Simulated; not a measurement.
# Single-point calculation of S

- system: S (R-3, 6 atoms in the cell)
- method: DFT, r2SCAN, PAW with the program's default frozen-core files, scalar-relativistic, no spin polarisation

It belongs to a series of runs on one base structure; here: PAW files.

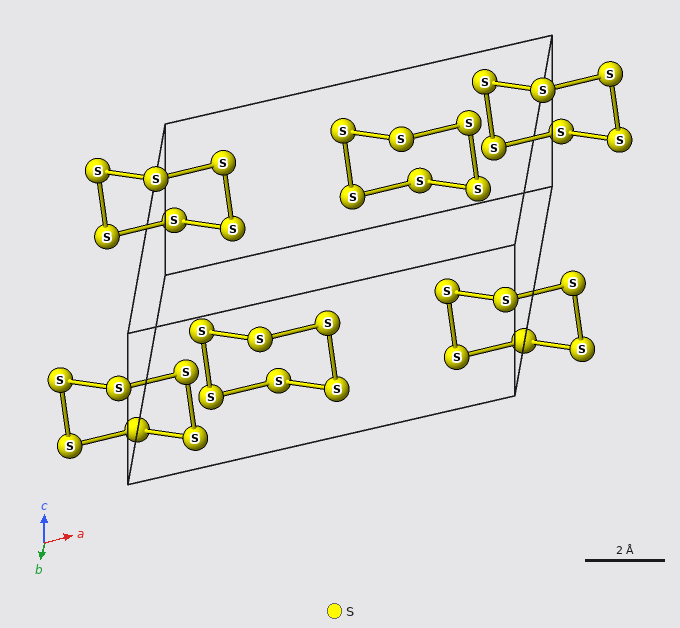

Fig. 1: The structure (ball-and-stick view of the cell 3 times as large as that of the calculation, set on its symmetry axes, seen at an oblique angle). Near neighbours in the crystal (not all of them lie inside the picture): S has 2 S at 2.07 Å.

**Input**
```yaml
crystal:
  lattice:
    - [5.4555993552, 3.1497917563, 1.4800310559]
    - [-5.4555993552, 3.1497917563, 1.4800310559]
    - [0.0, -6.2995835127, 1.4800310558]
  atoms:
    - { symbol: S, position: [0.5887190574, 0.3581833294, 0.2539037158] }
    - { symbol: S, position: [0.2539037158, 0.5887190574, 0.3581833294] }
    - { symbol: S, position: [0.3581833294, 0.2539037158, 0.5887190574] }
    - { symbol: S, position: [0.4112809426, 0.6418166706, 0.7460962842] }
    - { symbol: S, position: [0.7460962842, 0.4112809426, 0.6418166706] }
    - { symbol: S, position: [0.6418166706, 0.7460962842, 0.4112809426] }
kpoints:
  mp_grid: { grid: [9, 9, 9] }
scf:
  occupations: { method: fermi_dirac, width: 0.05 }
hamiltonian:
  xc: r2scan
  pseudopotentials: { kind: paw }
output:
  forces: true
  stress: true
  eigenvalues: true
  write_density: true
  write_potential: true
  elf: true
  volumetric_format: npy
```

Command:
```bash
dft run input.yaml --threads 4 --pin off --max-ram 10240MiB --backend cpu --events-out ev --progress --plain --runs-dir out
```

**Log**
```
Engine: dft, x86_64-unknown-linux-gnu
Pseudopotentials: kind: paw
Pseudopotential: S, paw, valence charge 6, recommended cutoff 500 eV (meta_gga), S.paw
Functional definition: r2SCAN
  parameter k0 = 0.174
  parameter k1 = 0.065
  parameter a1 = 4.9479
  exchange = r2scan_x(k0 = k0, k1 = k1, a1 = a1)
  correlation = r2scan_c
Crystal: 6 atoms, lattice volume = 152.597 Å³
Basis set: ecut = 500 eV, 3893 PW (Γ), exchange–correlation on 192×192×192 points (64 copies of the dense FFT grid, shifted against one another)
Bands: 24, of which v1, the nominal top of the filled ones, is band 18 counted from 1 (17 counted from 0)
Symmetry: 6 space group operations
Space group: R-3 (ITA 148), of the structure as read, at distance tolerance 5.3e-5 Å
k-points: 125 of 729
Non-local potential: S, projectors of the file, l = 0: 2, l = 1: 2, l = 2: 2
PAW form: soft (Blöchl's): semilocal exchange-correlation on the pseudo side does not see the compensation charge
PAW frozen core: S, regenerated for the run's functional (the file was generated under x = pbe(κ = 0.804, μ = 0.2195149727645171), c = pbe(β = 0.06672455060314922))
PAW one-centre angular grid: S, 302 points (default); XC on 160 Gauss nodes
Initial density: superposition of atomic densities (neutral atoms: chi_scale 0, normalization atom), corrected by the library's trained network
Initial wavefunctions: pseudopotential atomic-orbital guess
Functional: x = r2scan, c = r2scan; τ floored in thin density (d = 2e-4 eV/Å³)
SCF iter   1: F=—  HF=-5434.560558 eV  |F-HF|=—  |Δ(HF+E_count)|=         —  Δρ=6.23e-3  dr2=5.94e-2  dr2_τ=9.38e-2  ethr=1.77e-3  ⟨swp⟩=7.2  Hψ=16872  notcnv=0
preconditioner: auto → Resta (q_TF=auto, 2.145 Å⁻¹)  ε∞=4.1  [insulator: Δε(μ)=2.355 eV  Ē_g=10.266 eV  σ=0.050 eV  W_gap=1.00  n_scr=24 (ndim 8)  ℏωp=18.0 eV  f_vac=0.014  D(μ)=0.00/eV (n_scr^D=0)  ε∞_Penn≈4.1]
SCF iter   2: F=—  HF=-5434.588484 eV  |F-HF|=—  |Δ(HF+E_count)|=   2.79e-2  Δρ=3.26e-3  dr2=1.22e-2  dr2_τ=3.11e-4  ethr=1.65e-4  ⟨swp⟩=3.0  Hψ=6833  notcnv=0  defer=148
SCF iter   3: F=—  HF=-5434.585007 eV  |F-HF|=—  |Δ(HF+E_count)|=   3.48e-3  Δρ=5.01e-4  dr2=2.74e-4  dr2_τ=1.42e-5  ethr=3.40e-5  ⟨swp⟩=2.0  Hψ=4348  notcnv=0  defer=148
SCF iter   4: F=—  HF=-5434.585114 eV  |F-HF|=—  |Δ(HF+E_count)|=   1.07e-4  Δρ=9.62e-5  dr2=1.56e-5  dr2_τ=3.79e-7  ethr=7.61e-7  ⟨swp⟩=2.6  Hψ=5212  notcnv=0  defer=148
SCF iter   5: F=—  HF=-5434.585076 eV  |F-HF|=—  |Δ(HF+E_count)|=   3.79e-5  Δρ=1.42e-5  dr2=3.17e-7  dr2_τ=9.68e-9  ethr=4.33e-8  ⟨swp⟩=2.1  Hψ=4400  notcnv=0  defer=148
SCF iter   6: F=-5434.585076 eV  HF=-5434.585076 eV  |F-HF|=9.66e-9  |Δ(HF+E_count)|=   2.40e-7  Δρ=2.80e-6  dr2=1.41e-8  dr2_τ=6.22e-10  ethr=2.78e-10  ⟨swp⟩=13.9  Hψ=24510  notcnv=0
SCF 1 converged in 6 iterations: F = -5434.585076 eV  dr2 = 1.41e-8
  greatest PAW one-centre occupation: 0.886 electrons in one spin orbital (limit 2), on the S atom at site 5 (counted from 0), in its partial waves of l = 0
SCF converged after 6 iterations
Free energy (F): -5434.585076 eV
Harris-Foulkes:  -5434.585076 eV  (|F-HF|=9.66e-9)
Internal energy: -5434.585076 eV  (E = F + TS)
E sigma→0 (E₀):  -5434.585076 eV
Fermi energy:    4.072734 eV
--- Per-component energies (eV) ---
  E_band       = -134.268802
  E_kinetic    = 633.892159
  E_local      = -1072.250674  (includes V_loc(G=0)·N_el)
  E_nonlocal   = 172.126435
  E_hartree    = 348.297547
  E_xc         = -545.259042
  E_vxc        = -562.105357  (∫ρ·V_xc dr)
  E_paw        = -3656.537941  (= ΣΔE_a)
  E_vpaw       = -30.460022  (= ΣTr[D̂ρ^β])
  E_aug_tail   = 0.000006  (compensation charges beyond the density's cutoff)
  E_vtau       = 27.931498  (kinetic-family band-sum trace: ∫τ·v_τ [+ j·A + Jᵃ·Aᵃ] dr)
  E_ewald      = -1314.194966
  E_core_change = -0.658601  (= ΣΔE_core)
  E_smearing   = -0.000000  (= −TS)
  E_closure    = -0.000000  (closes the sum)
  Σ components = -5434.585076   (vs F -5434.585076, Δ=0.00e0)
--- Forces (eV/Å), atoms counted from 1 ---
  atom   1  S      0.00090047    -0.00045837    -0.00012792
  atom   2  S     -0.00005327     0.00100902    -0.00012792
  atom   3  S     -0.00084720    -0.00055064    -0.00012792
  atom   4  S     -0.00090047     0.00045837     0.00012792
  atom   5  S      0.00005327    -0.00100902     0.00012792
  atom   6  S      0.00084720     0.00055064     0.00012792
  max |Σ_I F_I| component: 9.11e-18 eV/Å
--- Stress (GPa, compression-positive) ---
        0.002443       0.000000       0.000000
       -0.000000       0.002443       0.000000
        0.000000       0.000000       0.000425
  P = ⅓ Tr σ = 0.0018 GPa (0.018 kbar)
--- Band table (eV; the first three rows and the last of 125) ---
  k-point 0: bands = ["-14.5462", "-12.5707", "-12.5707", "-9.1495", "-9.1495", "-6.1359", "-3.4900", "-3.2303", "-1.9814", "-1.9814", "-0.3463", "-0.2170", "-0.2170", "1.8675", "1.9331", "1.9331", "2.0284", "2.0284", "5.5067", "5.5067", "6.6868", "6.6868", "6.9090", "7.0555"]
  k-point 1: bands = ["-14.5291", "-12.5832", "-12.5705", "-9.1471", "-9.1239", "-6.1627", "-3.5064", "-3.1612", "-2.0667", "-2.0093", "-0.4509", "-0.3114", "-0.2393", "1.7645", "1.8638", "2.0243", "2.0998", "2.1492", "5.5077", "5.5133", "6.6584", "6.7879", "6.7984", "7.2012"]
  k-point 2: bands = ["-14.4847", "-12.6154", "-12.5700", "-9.1410", "-9.0582", "-6.2356", "-3.5328", "-3.0032", "-2.2308", "-2.0676", "-0.7449", "-0.4778", "-0.3088", "1.5775", "1.8135", "2.1137", "2.1617", "2.3703", "5.5481", "5.5921", "6.4066", "6.9516", "7.0022", "7.2733"]
  k-point 124: bands = ["-14.3148", "-12.7036", "-12.6977", "-9.0919", "-9.0798", "-5.9016", "-3.6550", "-2.5453", "-2.5212", "-2.0025", "-1.0365", "-0.8040", "-0.7590", "1.2659", "1.3096", "1.7434", "1.7703", "2.8964", "5.3366", "5.3837", "6.2595", "7.2542", "7.8902", "7.9298"]
```

**File rho_z.tsv**
```
# z_ang	rho[e/angstrom^3]
# format = dft-planar-average/11
# lattice	5.455599355	3.149791756	1.480031056
# lattice	-5.455599355	3.149791756	1.480031056
# lattice	0.000000000	-6.299583513	1.480031056
# sites	6
# site	16	1.257710569	1.383057670	1.777230324
# site	16	-1.826618362	0.397680468	1.777230324
# site	16	0.568907793	-1.780738138	1.777230324
# site	16	-1.257710569	-1.383057670	2.662862844
# site	16	1.826618362	-0.397680468	2.662862844
# site	16	-0.568907793	1.780738138	2.662862844
0.000000	7.241195e-2
0.134815	7.445116e-2
0.269630	8.049341e-2
0.404444	9.029306e-2
0.539259	1.034064e-1
0.674074	1.192105e-1
0.808889	1.369926e-1
0.943703	1.560834e-1
1.078518	1.759725e-1
1.213333	1.963207e-1
1.348148	2.168411e-1
1.482962	2.371218e-1
1.617777	2.565253e-1
1.752592	2.742523e-1
1.887407	2.895658e-1
2.022221	3.020894e-1
2.157036	3.120406e-1
2.291851	3.202509e-1
2.426666	3.279056e-1
2.561480	3.360757e-1
2.696295	3.452180e-1
2.831110	3.548667e-1
2.965925	3.636933e-1
3.100739	3.699681e-1
3.235554	3.722463e-1
3.370369	3.699681e-1
3.505184	3.636933e-1
3.639998	3.548667e-1
3.774813	3.452180e-1
3.909628	3.360757e-1
4.044443	3.279056e-1
4.179258	3.202509e-1
4.314072	3.120406e-1
4.448887	3.020894e-1
4.583702	2.895658e-1
4.718517	2.742523e-1
4.853331	2.565253e-1
4.988146	2.371218e-1
5.122961	2.168411e-1
5.257776	1.963207e-1
5.392590	1.759725e-1
5.527405	1.560834e-1
5.662220	1.369926e-1
5.797035	1.192105e-1
5.931849	1.034064e-1
6.066664	9.029306e-2
6.201479	8.049341e-2
6.336294	7.445116e-2
```

**File v_z.tsv**
```
# z_ang	v_es[eV]	v_tot[eV]
# format = dft-planar-average/11
# xc	r2scan
# density_cutoff_ev	2000
# datasets	S=:simpson_from_first_knot:soft:shift=0
# lattice	5.455599355	3.149791756	1.480031056
# lattice	-5.455599355	3.149791756	1.480031056
# lattice	0.000000000	-6.299583513	1.480031056
# sites	6
# site	16	1.257710569	1.383057670	1.777230324
# site	16	-1.826618362	0.397680468	1.777230324
# site	16	0.568907793	-1.780738138	1.777230324
# site	16	-1.257710569	-1.383057670	2.662862844
# site	16	1.826618362	-0.397680468	2.662862844
# site	16	-0.568907793	1.780738138	2.662862844
0.000000	7.645283e0	1.707470e0
0.134815	7.597363e0	1.606961e0
0.269630	7.444708e0	1.298898e0
0.404444	7.176661e0	7.993265e-1
0.539259	6.797213e0	1.555012e-1
0.674074	6.327131e0	-5.959356e-1
0.808889	5.795420e0	-1.418447e0
0.943703	5.219296e0	-2.270618e0
1.078518	4.602234e0	-3.163823e0
1.213333	3.939725e0	-4.158455e0
1.348148	3.229308e0	-5.251886e0
1.482962	2.489992e0	-6.355712e0
1.617777	1.762266e0	-7.406386e0
1.752592	1.094235e0	-8.381345e0
1.887407	5.257464e-1	-9.233368e0
2.022221	7.948484e-2	-9.922642e0
2.157036	-2.400111e-1	-1.046912e1
2.291851	-4.447448e-1	-1.089958e1
2.426666	-5.678493e-1	-1.121812e1
2.561480	-6.539871e-1	-1.145394e1
2.696295	-7.454698e-1	-1.166666e1
2.831110	-8.690931e-1	-1.188967e1
2.965925	-1.014885e0	-1.210541e1
3.100739	-1.139368e0	-1.227118e1
3.235554	-1.189522e0	-1.233567e1
3.370369	-1.139368e0	-1.227118e1
3.505184	-1.014885e0	-1.210541e1
3.639998	-8.690931e-1	-1.188967e1
3.774813	-7.454698e-1	-1.166666e1
3.909628	-6.539871e-1	-1.145394e1
4.044443	-5.678493e-1	-1.121812e1
4.179258	-4.447448e-1	-1.089958e1
4.314072	-2.400111e-1	-1.046912e1
4.448887	7.948484e-2	-9.922642e0
4.583702	5.257464e-1	-9.233368e0
4.718517	1.094235e0	-8.381345e0
4.853331	1.762266e0	-7.406386e0
4.988146	2.489992e0	-6.355712e0
5.122961	3.229308e0	-5.251886e0
5.257776	3.939725e0	-4.158455e0
5.392590	4.602234e0	-3.163823e0
5.527405	5.219296e0	-2.270618e0
5.662220	5.795420e0	-1.418447e0
5.797035	6.327131e0	-5.959356e-1
5.931849	6.797213e0	1.555012e-1
6.066664	7.176661e0	7.993265e-1
6.201479	7.444708e0	1.298898e0
6.336294	7.597363e0	1.606961e0
```

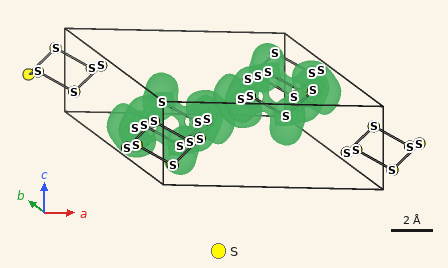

Fig. 2: Isosurface of the ELF at 0.75 (green), seen at an oblique angle. Core shells and regions of very low density are left out. Sticks mark near contacts. The outline is the cell set on symmetry axes. Along the contacts the grid gives the following. S–S (2.07 Å): the ELF peaks at about 0.85 between the atoms (a shared electron pair). Core electrons are frozen (PAW), so the fields are smoothed inside the atomic spheres.

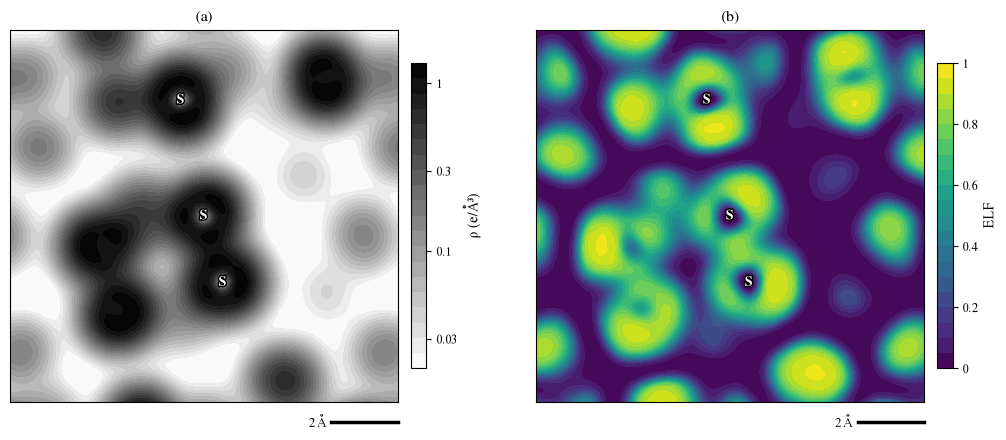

Fig. 3: (a) valence pseudo-density; (b) ELF on the (011) plane of the conventional cell. The plane passes through S nuclei. Away from the nuclei the density in this plane falls to 0.01 e/Å³ at its lowest.

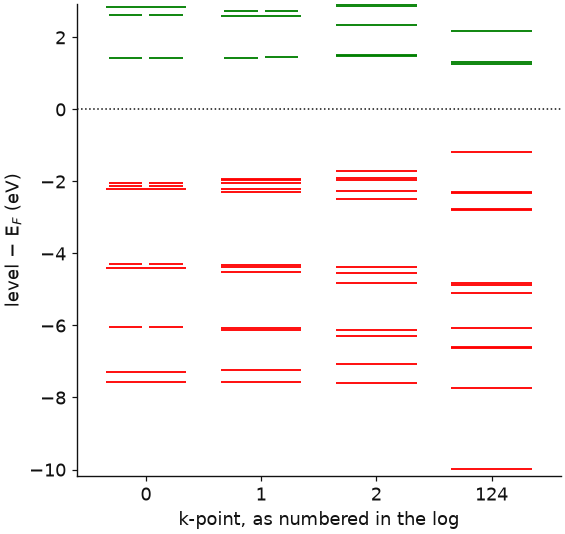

Fig. 4: Kohn–Sham levels near the Fermi level (dotted) at the few k-points that the log prints; levels within 0.02 eV of each other stand side by side. Among these points the highest filled and lowest empty levels are 2.44 eV apart; the gap on the full mesh, 2.37 eV, has an edge at a point that isn't printed.

**Key numbers**

```json
{"quantity": "outcome", "value": "converged"}
{"quantity": "space group (tolerance 0.01 Å)", "value": "R-3 (148)"}
{"quantity": "electrons treated", "value": "36"}
{"quantity": "free energy", "value": "−5434.5851 eV"}
{"quantity": "Fermi energy", "value": "4.073 eV"}
{"quantity": "gap on the k-point mesh", "value": "2.37 eV"}
{"quantity": "pressure", "value": "0.00 GPa"}
{"quantity": "largest force (length of the vector)", "value": "0.001 eV/Å"}
{"quantity": "hardware", "value": "4 threads of AMD EPYC (Zen 3), 16 GiB of memory available, shared host"}
{"quantity": "wall time", "value": "9.8 s (CPU time 38 s)"}
{"quantity": "peak memory", "value": "1.2 GiB"}
```
